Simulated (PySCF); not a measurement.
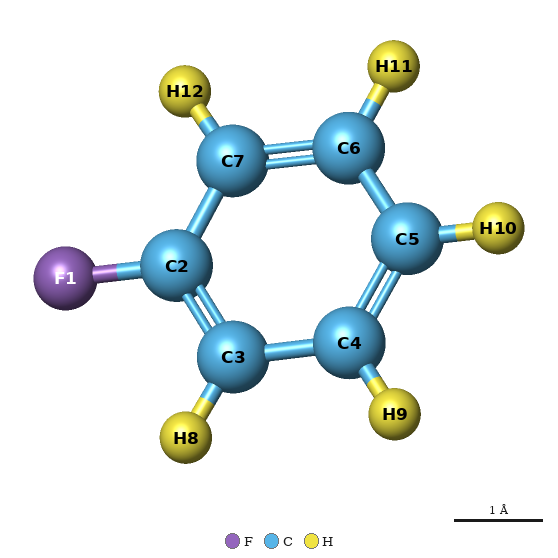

The view is orthographic, and the bar gives the scale. The computed structure is the end point of a PBE0-D3(BJ)/def2-SVP optimisation. No frequency run is at hand to confirm it as a minimum.

Write Cartesian coordinates in Å in the frame of the picture: x to the right, y up, z towards the viewer, origin at the mean of the atomic positions.

```xyz
12
C6H5F
F   -2.57  -0.30  -0.72
C   -1.29  -0.15  -0.36
C   -0.64  -1.20   0.27
C    0.69  -1.04   0.64
C    1.36   0.16   0.38
C    0.68   1.20  -0.26
C   -0.65   1.05  -0.64
H   -1.19  -2.13   0.47
H    1.21  -1.86   1.14
H    2.40   0.28   0.68
H    1.20   2.14  -0.47
H   -1.20   1.85  -1.14
```

The PBE0-D3(BJ)/def2-SVP geometry optimisation behind this (12 atoms in its input) took 27 s (wall time) on one thread (processor not recorded).
